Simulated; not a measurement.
CH5OSSi: several calculations on one system

Part 1: Relaxation

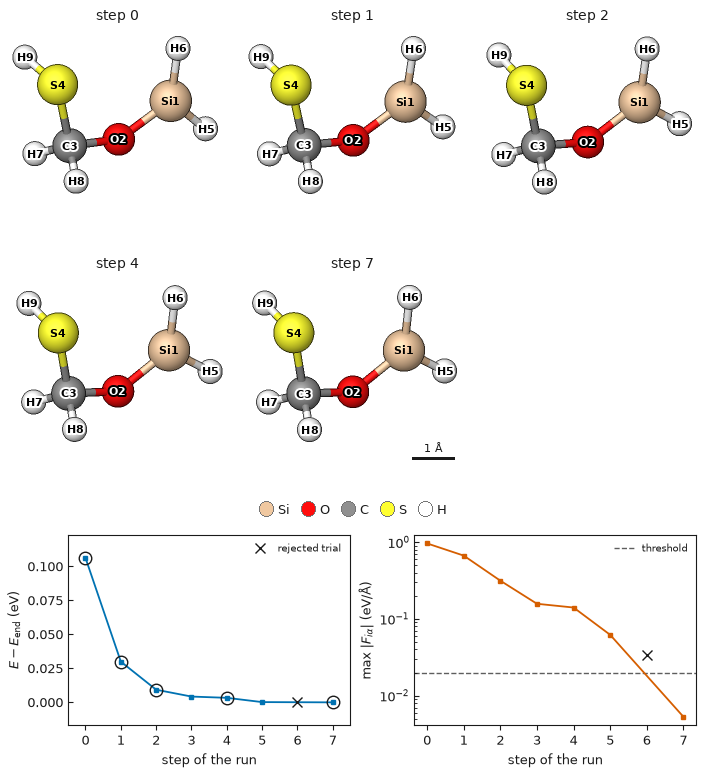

Frames of a relaxation of CH₅OSSi (charge +1), marked on the history of the run. Style: ball-and-stick. Shown at a tilt.

The run was meant to prepare an end point of a later path (hydrogen shift) calculation, from a guessed geometry; whether the relaxed structure still is that end point isn't judged here.

All numbers below come from UKS PBE0-D4/def2-SVP.

The input:
```yaml
crystal:
  periodic: [false, false, false]
  atoms:
    - { symbol: Si, position_ang: [0.0037, 1.46759, -0.9873] }
    - { symbol: O, position_ang: [0.21071, -0.07044, -0.79173] }
    - { symbol: C, position_ang: [0.32716, -1.06899, 0.21178] }
    - { symbol: S, position_ang: [-0.08122, -0.39806, 1.8448] }
    - { symbol: H, position_ang: [0.15691, 1.7003, -2.40405] }
    - { symbol: H, position_ang: [-0.2855, 2.37623, 0.10777] }
    - { symbol: H, position_ang: [-0.32417, -1.90076, -0.05753] }
    - { symbol: H, position_ang: [1.37002, -1.39471, 0.2324] }
    - { symbol: H, position_ang: [-1.37761, -0.71117, 1.84386] }
total_charge: 1
magnetization:
  spin_polarized: true
basis:
  gaussian: { orbitals: def2-SVP }
hamiltonian:
  xc: pbe0
  dispersion: d4
relax:
  f_tol: 0.02
  max_steps: 50
output:
  orbitals: {}
```

Command:
```bash
dft run input.yaml --threads 2 --pin off --max-ram 3072MiB --backend cpu --events-out ev --progress --plain --runs-dir out
```

Describe the path.

The energy falls by 0.106 eV in 6 accepted moves (7 points after the start). The largest force component goes from 0.96 to 0.0053 eV/Å. The line search rejected the trial step at point 6 of the run, counted from 0. H5 moves most after the best rigid fit: 0.17 Å. By element the largest moves are H 0.17 Å, O 0.11 Å, Si 0.06 Å, C 0.04 Å, S 0.03 Å. Some distances before and after: Si1–S4 3.392 → 3.348 Å, O2–C3 1.420 → 1.448 Å, Si1–H5 1.444 → 1.471 Å, C3–S4 1.812 → 1.786 Å. Among the angles between lasting bonds that change: H5–Si1–H6 131.3° → 124.2°, Si1–O2–C3 142.2° → 135.4°, O2–Si1–H5 105.5° → 112.0°. Cost: 16 s on 2 threads of Intel(R) Xeon(R) 6975P-C (Granite Rapids), with other jobs on the host, peak memory 0.26 GiB. From step 0 to 1: H5 moves most (0.08 Å), energy −0.076 eV. From step 1 to 2: H atoms move most (0.09 Å), energy −0.021 eV. From step 2 to 4: H6 moves most (0.06 Å), energy −0.006 eV. From step 4 to 7: H9 moves most (0.02 Å), energy −0.003 eV.

Part 2: Relaxation

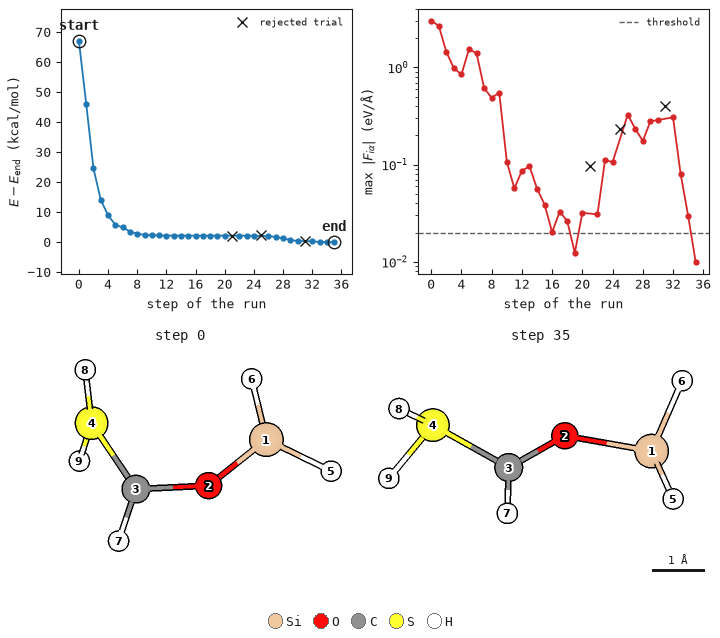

First and last geometry of a relaxation of CH$_{5}$OSSi (charge +1), with the history of the run. Style: ball-and-stick. Shown at a tilt.

The run was meant to prepare an end point of a later path (hydrogen shift) calculation, from a guessed geometry; whether the relaxed structure still is that end point isn't judged here.

The calculation used UKS PBE0-D4/def2-SVP.

Input
```yaml
crystal:
  periodic: [false, false, false]
  atoms:
    - { symbol: Si, position_ang: [0.0037, 1.46759, -0.9873] }
    - { symbol: O, position_ang: [0.21071, -0.07044, -0.79173] }
    - { symbol: C, position_ang: [0.32716, -1.06899, 0.21178] }
    - { symbol: S, position_ang: [-0.08122, -0.39806, 1.8448] }
    - { symbol: H, position_ang: [0.15691, 1.7003, -2.40405] }
    - { symbol: H, position_ang: [-0.2855, 2.37623, 0.10777] }
    - { symbol: H, position_ang: [-0.32417, -1.90076, -0.05753] }
    - { symbol: H, position_ang: [1.15744, -0.04186, 2.338] }
    - { symbol: H, position_ang: [-1.37761, -0.71117, 1.84386] }
total_charge: 1
magnetization:
  spin_polarized: true
basis:
  gaussian: { orbitals: def2-SVP }
hamiltonian:
  xc: pbe0
  dispersion: d4
relax:
  f_tol: 0.02
  max_steps: 50
```

Command:
```bash
dft run input.yaml --threads 2 --pin off --max-ram 3072MiB --backend cpu --events-out ev --progress --plain --runs-dir out
```

Q: What do the curves and the structures tell?

A: It converged. The energy falls by 67.1 kcal/mol in 32 accepted moves (35 points after the start). Largest force component: 3 eV/Å at the start, 0.0099 eV/Å at the end. The line search rejected the trial steps at points 21, 25, 31 of the run, counted from 0. The forces were under the threshold at step 19 (counted from 0), but the run went on from there. The atom that moves furthest after the best rigid fit is H6 (1.44 Å). Largest moves by element: H 1.44 Å, O 1.25 Å, C 0.80 Å, Si 0.63 Å, S 0.39 Å. Among the contacts that change: Si1–O2 1.564 → 1.711 Å, O2–C3 1.420 → 1.296 Å, C3–S4 1.812 → 1.744 Å, Si1–H5 1.444 → 1.489 Å. Bond angles that change, for instance: H8–S4–H9 159.0° → 93.3°, O2–Si1–H6 123.2° → 103.4°, O2–C3–H7 108.2° → 124.5°.

| step | E − E(0), kcal/mol | largest force component, eV/Å | note |
| --- | --- | --- | --- |
| 0 | 0.00 | 3.0194 |  |
| 1 | -20.91 | 2.6858 |  |
| 2 | -42.51 | 1.4444 |  |
| 3 | -52.96 | 0.9804 |  |
| 4 | -58.13 | 0.8467 |  |
| 5 | -61.25 | 1.5466 |  |
| 6 | -62.14 | 1.3958 |  |
| 7 | -63.52 | 0.6136 |  |
| 8 | -64.26 | 0.4858 |  |
| 9 | -64.61 | 0.5513 |  |
| 10 | -64.76 | 0.1074 |  |
| 11 | -64.83 | 0.0570 |  |
| 13 | -64.87 | 0.0961 |  |
| 14 | -64.88 | 0.0568 |  |
| 15 | -64.89 | 0.0387 |  |
| 17 | -64.90 | 0.0329 |  |
| 18 | -64.90 | 0.0262 |  |
| 19 | -64.90 | 0.0124 |  |
| 21 | -64.90 | 0.0971 | rejected |
| 22 | -64.91 | 0.0308 |  |
| 23 | -64.92 | 0.1117 |  |
| 24 | -64.93 | 0.1060 |  |
| 26 | -65.04 | 0.3264 |  |
| 27 | -65.31 | 0.2339 |  |
| 28 | -65.77 | 0.1751 |  |
| 30 | -66.70 | 0.2876 |  |
| 31 | -66.60 | 0.3991 | rejected |
| 32 | -66.75 | 0.3070 |  |
| 34 | -67.05 | 0.0298 |  |
| 35 | -67.06 | 0.0099 |  |

Part 3: Path

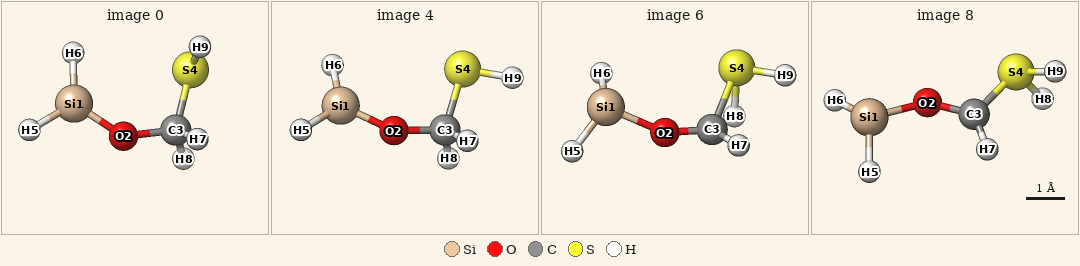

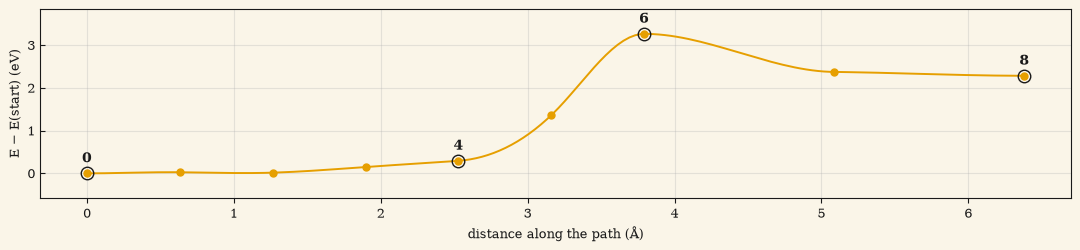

A nudged-elastic-band calculation for CH$_{5}$OSSi (charge +1). Images are numbered from 0 (start) to 8 (end). The picture is a ball-and-stick view, seen from a free direction.

Level of theory: UKS PBE0-D4/def2-SVP. Run with 7 movable images; climbing image; force threshold 0.03 eV/Å; iteration limit 60; starting path through a guess of the saddle point.

Describe the mechanism and the energy profile.

The highest point, image 6, lies 3.27 eV above the start and 0.98 eV above the end; the end is at +2.28 eV relative to the start. A hydrogen atom shifts from one atom to another. Breaking: C3–H8 (1.10 → 1.60 at the top → 2.50 Å). Forming: S4–H8 (2.38 → 1.44 at the top → 1.37 Å). The band is converged. At the top, the vibrational analysis gives one imaginary mode (1314i cm⁻¹), as a transition state must have.

The run took 6.6 min on 2 threads of Intel(R) Xeon(R) 6975P-C (Granite Rapids) (shared host), peak memory 0.29 GiB.
